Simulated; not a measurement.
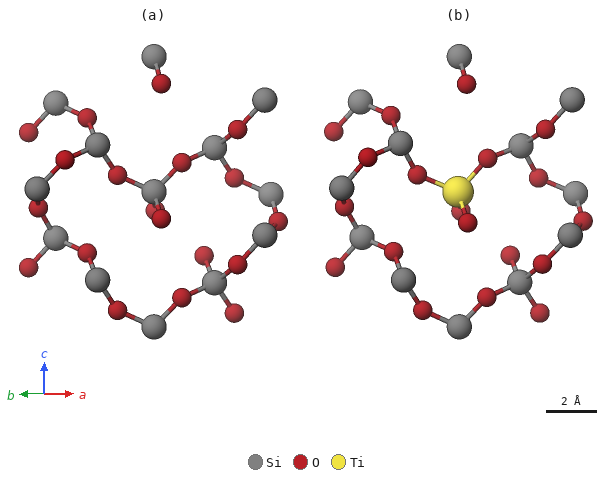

Left: perfect SiO2. Right: the same region with one point defect, after relaxing the atoms in a supercell of 72 sites. A ball-and-stick model of the atoms within 6.0 Å of one point, in a slice 3.4 Å thick across the line of sight, seen from a free direction.

Computed with DFT, PBEsol, PAW, plane waves. (plane-wave cutoff 420 eV; k-point mesh 1 × 1 × 1; mesh shifted by (0.25, 0.25, 0.25); collinear spin) Fermi-Dirac smearing of 0.01 eV. The axes drawn are those of the host's conventional cell.

### What kind of defect was made?

A silicon atom is replaced by titanium.

The charge state of the cell is 0.

### What does the relaxation do around it?

In the host the Si atom has 4 O at 1.62 Å; the Ti atom ends with 4 O at 1.79 to 1.80 Å. Of the host's atoms, an oxygen atom moves furthest from its site, by 0.25 Å. The Ti atom itself moves 0.11 Å from where it was put. The cell ends without a net magnetic moment.

Timing: the PBEsol relaxation behind this (72 atoms in its input) took 2 min of wall time on 7 threads (processor not recorded). The program was a development build.
